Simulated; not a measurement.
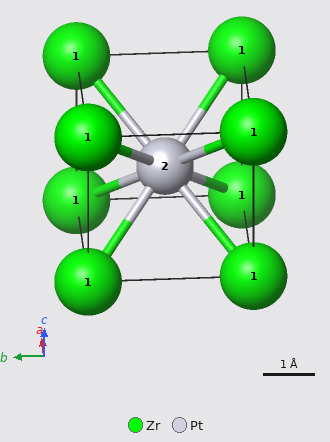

**Figure 1.** The structure (ball-and-stick view of the cell of the calculation, seen at an oblique angle; atoms are numbered from 1 in the order of the input). An atom can appear more than once, as a periodic image. Near neighbours in the periodic cell (some may lie outside the picture): Zr has 8 Pt at 2.87 Å; Pt has 8 Zr at 2.87 Å.

# Single-point calculation of ZrPt

The run: single-point calculation of ZrPt (2 atoms in the cell). Method and program: DFT, r2SCAN, plane waves, PAW.

The structure was built on a prototype by a generator; it need not be a known phase.

**Input file**
```yaml
crystal:
  lattice:
    - [3.3099972314, 0.0, 0.0]
    - [0.0, 3.3099972314, 0.0]
    - [0.0, 0.0, 3.3099972314]
  atoms:
    - { symbol: ZRx, position: [0.0, 0.0, 0.0] }
    - { symbol: Pt, position: [0.5, 0.5, 0.5] }
basis:
  ecutwfc: 500
  ecutrho_ratio: 4
kpoints:
  mp_grid: { grid: [10, 10, 10] }
hamiltonian:
  xc: r2scan
scf:
  occupations: { method: gaussian, width: 0.05 }
  max_iter: 60
output:
  forces: true
  stress: true
```

Run as:
```bash
dft run input.yaml --threads 4 --pin off --max-ram 9216MiB --backend cpu --events-out ev --progress --plain --runs-dir out
```

**The program's output**
```
Error: YAML parse error: error: line 7 column 17: `ZRx` is not an element symbol (H … Og, case-exact)
 --> <input>:7:17
  |
5 |     - [0.0, 0.0, 3.3099972314]
6 |   atoms:
7 |     - { symbol: ZRx, position: [0.0, 0.0, 0.0] }
  |                 ^ `ZRx` is not an element symbol (H … Og, case-exact)
8 |     - { symbol: Pt, position: [0.5, 0.5, 0.5] }
9 | basis:
  |
```

**What the run reported**

```json
{"quantity": "outcome", "value": "refused by the program"}
{"quantity": "space group (tolerance 0.01 Å)", "value": "Pm-3m (221)"}
{"quantity": "hardware", "value": "4 threads of AMD EPYC (Zen 5), 32 GiB of memory available, shared host"}
```

**Diagnosis**

The input was spoiled on purpose: an unknown element (`crystal.atoms[0].symbol`). The program refused the input: “YAML parse error: error: line 7 column 17: `ZRx` is not an element symbol (H … Og, case-exact) --> <input>:7:17 | 5 | - [0.0, 0.0, 3.3099972314] 6 | atoms: 7 | - { symbol: ZRx, position: [0.0, 0.0, 0.0] } | ^ `ZRx` is not an element symbol (H … Og, case-exact) 8 | - { symbol: Pt, position: [0.5, 0.5, 0.5] } 9 | basis: |”

The run behind this (2 atoms in its input) lasted 0.01 s of wall time on 4 threads of AMD EPYC 9R45 (Zen 5). The machine was shared, so the time is rough. The program was a development build.
